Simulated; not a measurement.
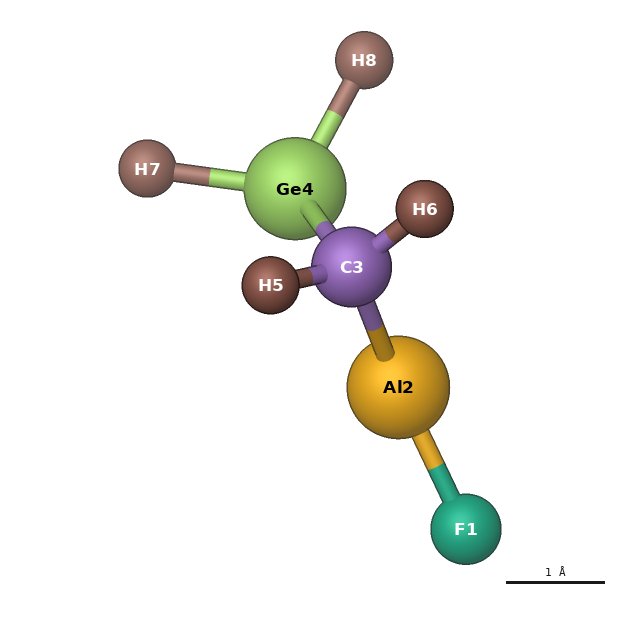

The view is orthographic, and the bar gives the scale. The computed structure is the end point of a PBE0-D4/def2-TZVP optimisation.

Reconstruct the coordinates (Å) as seen: x to the right, y up, z towards the viewer, origin at the mean of the atomic positions.

```xyz
8
CH4AlFGe
F    1.30  -2.75  -0.69
Al   0.60  -1.29  -0.41
C    0.12  -0.05   0.97
Ge  -0.46   0.75  -0.86
H   -0.71  -0.24   1.65
H    0.88   0.55   1.48
H   -1.98   0.96  -0.96
H    0.25   2.08  -1.18
```

The PBE0-D4/def2-TZVP relaxation behind this (8 atoms in its input) took 18 s (wall time) on 2 threads of Intel Xeon Platinum 8581C. The host was shared with other jobs. The program was a development build.
